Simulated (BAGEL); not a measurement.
**HF/3-21G (density fitting with qzvpp-jkfit) run of C2H6AlN (SMILES CC#[N+][AlH3-])**

Aim: the energy change on altering one bond length of C2H6AlN at HF/3-21G (density fitting with qzvpp-jkfit), from 2 runs. 

The calculation is run with BAGEL 1.2.2.

4 further runs of the same task are left out: 3 that didn't finish, 1 set aside as unsound or not needed.

### Step 1. Starting point

C2H6AlN: 10 atoms, total charge 0, spin state singlet. As SMILES, `CC#[N+][AlH3-]`. Geometry: relaxed at PBE0-D4/def2-TZVP.

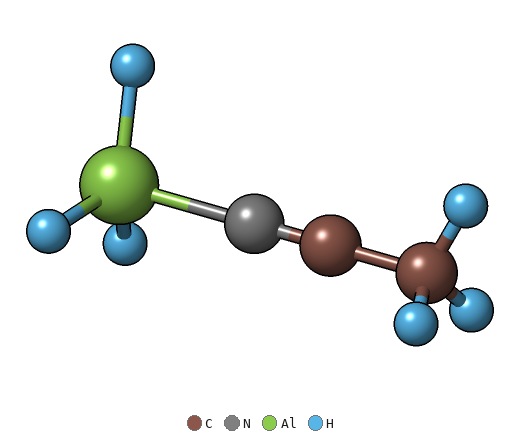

The structure, seen from a chosen angle (carbon brown, nitrogen grey, aluminium green, hydrogen blue).

### Step 2. A single-point energy at HF/3-21G (density fitting with qzvpp-jkfit)

Input file input.json:

```json
{ "bagel": [

{
  "title": "molecule",
  "basis": "3-21g",
  "df_basis": "qzvpp-jkfit",
  "angstrom": true,
  "geometry": [
    { "atom": "C", "xyz": [   -0.999500,    1.544300,   -1.216600 ] },
    { "atom": "C", "xyz": [   -0.344500,    0.533500,   -0.424400 ] },
    { "atom": "N", "xyz": [    0.175300,   -0.267700,    0.204000 ] },
    { "atom": "Al", "xyz": [    1.099600,   -1.682300,    1.317900 ] },
    { "atom": "H", "xyz": [   -1.498900,    2.258500,   -0.560000 ] },
    { "atom": "H", "xyz": [   -1.738400,    1.077100,   -1.869700 ] },
    { "atom": "H", "xyz": [   -0.261100,    2.069000,   -1.825000 ] },
    { "atom": "H", "xyz": [    0.538100,   -2.991100,    0.588600 ] },
    { "atom": "H", "xyz": [    0.491000,   -1.317100,    2.752000 ] },
    { "atom": "H", "xyz": [    2.621300,   -1.275300,    1.036200 ] }
  ]
},
{
  "title": "hf"
},
{
  "title": "print",
  "file": "orbitals.molden",
  "orbitals": true
}

]}
```

Command:

```bash
$ BAGEL_NUM_THREADS=1 BAGEL input.json > input.out
```

The log of the run:

```text
* using 1 threads per process

  ===============================================================
  ===============================================================

  *** Geometry ***

  { "atom" : "C", "xyz" : [     -1.888781,      2.918304,     -2.299041 ] },
  { "atom" : "C", "xyz" : [     -0.651011,      1.008169,     -0.802000 ] },
  { "atom" : "N", "xyz" : [      0.331269,     -0.505880,      0.385504 ] },
  { "atom" : "Al", "xyz" : [      2.077943,     -3.179086,      2.490470 ] },
  { "atom" : "H", "xyz" : [     -2.832510,      4.267946,     -1.058247 ] },
  { "atom" : "H", "xyz" : [     -3.285100,      2.035424,     -3.533221 ] },
  { "atom" : "H", "xyz" : [     -0.493407,      3.909843,     -3.448750 ] },
  { "atom" : "H", "xyz" : [      1.016862,     -5.652360,      1.112293 ] },
  { "atom" : "H", "xyz" : [      0.927856,     -2.488958,      5.200526 ] },
  { "atom" : "H", "xyz" : [      4.953539,     -2.409968,      1.958134 ] },

  Number of auxiliary basis functions:      463

  Since a DF basis is specified, we compute 2- and 3-index integrals:
    o Being stored without compression. Storage requirement is 0.010 GB

  Number of basis functions:       52
  Number of electrons      :       38

    * METHOD: MOLECULE                             0.17

  *** RHF ***

  === Nuclear Repulsion ===
   131.5842835285

      * DIIS with orbital gradients will be used.

  === RHF iteration (3-21g) ===
      0       -373.38196484          0.02383251           0.03
      1       -373.43710705          0.02236447           0.03
      2       -373.51794357          0.00198252           0.03
      3       -373.51975961          0.00042995           0.03
      4       -373.51983457          0.00013161           0.03
      5       -373.51984204          0.00002842           0.03
      6       -373.51984227          0.00000512           0.03
      7       -373.51984228          0.00000130           0.03
      8       -373.51984228          0.00000075           0.03
      9       -373.51984228          0.00000009           0.03
     10       -373.51984228          0.00000002           0.03
     11       -373.51984228          0.00000001           0.03
    * SCF iteration converged.

    * Permanent dipole moment:
           (    1.583606,    -2.433069,     1.911635) a.u.

    * METHOD: HF                                   0.50

    * METHOD: PRINT                                0.00

  ===============================================================
```

It took 1.1 s on 1 thread of Intel Xeon 6975P-C (Granite Rapids), shared host; peak memory 0.08 GiB.

### Step 3. The distorted shape at the same level

Input file input.json:

```json
{ "bagel": [

{
  "title": "molecule",
  "basis": "3-21g",
  "df_basis": "qzvpp-jkfit",
  "angstrom": true,
  "geometry": [
    { "atom": "C", "xyz": [   -1.110281,    1.465580,   -1.125322 ] },
    { "atom": "C", "xyz": [   -0.455281,    0.454780,   -0.333122 ] },
    { "atom": "N", "xyz": [    0.064519,   -0.346420,    0.295278 ] },
    { "atom": "Al", "xyz": [    0.988819,   -1.761020,    1.409178 ] },
    { "atom": "H", "xyz": [   -1.609681,    2.179780,   -0.468722 ] },
    { "atom": "H", "xyz": [   -1.849181,    0.998380,   -1.778422 ] },
    { "atom": "H", "xyz": [   -0.261100,    2.069000,   -1.825000 ] },
    { "atom": "H", "xyz": [    0.427319,   -3.069820,    0.679878 ] },
    { "atom": "H", "xyz": [    0.380219,   -1.395820,    2.843278 ] },
    { "atom": "H", "xyz": [    2.510519,   -1.354020,    1.127478 ] }
  ]
},
{
  "title": "hf"
},
{
  "title": "print",
  "file": "orbitals.molden",
  "orbitals": true
}

]}
```

Command:

```bash
$ BAGEL_NUM_THREADS=1 BAGEL input.json > input.out
```

The log of the run:

```text
* using 1 threads per process

  ===============================================================
  ===============================================================

  *** Geometry ***

  { "atom" : "C", "xyz" : [     -2.098127,      2.769545,     -2.126550 ] },
  { "atom" : "C", "xyz" : [     -0.860356,      0.859410,     -0.629509 ] },
  { "atom" : "N", "xyz" : [      0.121923,     -0.654639,      0.557995 ] },
  { "atom" : "Al", "xyz" : [      1.868597,     -3.327846,      2.662960 ] },
  { "atom" : "H", "xyz" : [     -3.041856,      4.119187,     -0.885756 ] },
  { "atom" : "H", "xyz" : [     -3.494446,      1.886665,     -3.360731 ] },
  { "atom" : "H", "xyz" : [     -0.493407,      3.909843,     -3.448750 ] },
  { "atom" : "H", "xyz" : [      0.807516,     -5.801119,      1.284783 ] },
  { "atom" : "H", "xyz" : [      0.718510,     -2.637718,      5.373017 ] },
  { "atom" : "H", "xyz" : [      4.744193,     -2.558727,      2.130625 ] },

  Number of auxiliary basis functions:      463

  Since a DF basis is specified, we compute 2- and 3-index integrals:
    o Being stored without compression. Storage requirement is 0.010 GB

  Number of basis functions:       52
  Number of electrons      :       38

    * METHOD: MOLECULE                             0.18

  *** RHF ***

  === Nuclear Repulsion ===
   131.0095927534

      * DIIS with orbital gradients will be used.

  === RHF iteration (3-21g) ===
      0       -373.36570583          0.02386577           0.04
      1       -373.42065679          0.02260511           0.03
      2       -373.50332077          0.00200073           0.02
      3       -373.50516907          0.00042335           0.03
      4       -373.50524201          0.00013050           0.03
      5       -373.50524925          0.00003024           0.03
      6       -373.50524950          0.00000598           0.03
      7       -373.50524952          0.00000163           0.02
      8       -373.50524952          0.00000087           0.02
      9       -373.50524952          0.00000012           0.02
     10       -373.50524952          0.00000005           0.02
     11       -373.50524952          0.00000003           0.02
     12       -373.50524952          0.00000001           0.02
     13       -373.50524952          0.00000000           0.02
    * SCF iteration converged.

    * Permanent dipole moment:
           (    1.578362,    -2.437607,     1.916610) a.u.

    * METHOD: HF                                   0.48

    * METHOD: PRINT                                0.00

  ===============================================================
```

It took 1 s on 1 thread of Intel Xeon 6975P-C (Granite Rapids), shared host; peak memory 0.079 GiB.

### Step 4. What came out

Level: HF/3-21G (density fitting with qzvpp-jkfit).

| quantity | value |
| --- | --- |
| first shape: total energy | -373.51984 Eh |
| first shape: dipole moment | 8.83 D |
| first shape: HOMO energy | -10.05 eV |
| first shape: LUMO energy | 3.66 eV |
| first shape: HOMO–LUMO gap | 13.71 eV |
| distorted shape: total energy | -373.50525 Eh |
| distorted shape: dipole moment | 8.84 D |
| distorted shape: HOMO energy | -10.05 eV |
| distorted shape: LUMO energy | 3.28 eV |
| distorted shape: HOMO–LUMO gap | 13.33 eV |
| energy change with the C1–H7 bond stretched from 1.091 to 1.255 Å | 0.397 eV |

With the C1–H7 bond stretched from 1.091 to 1.255 Å the energy rises by 0.40 eV (9.2 kcal/mol). The first shape isn't relaxed at this level, so the change isn't measured from a minimum.
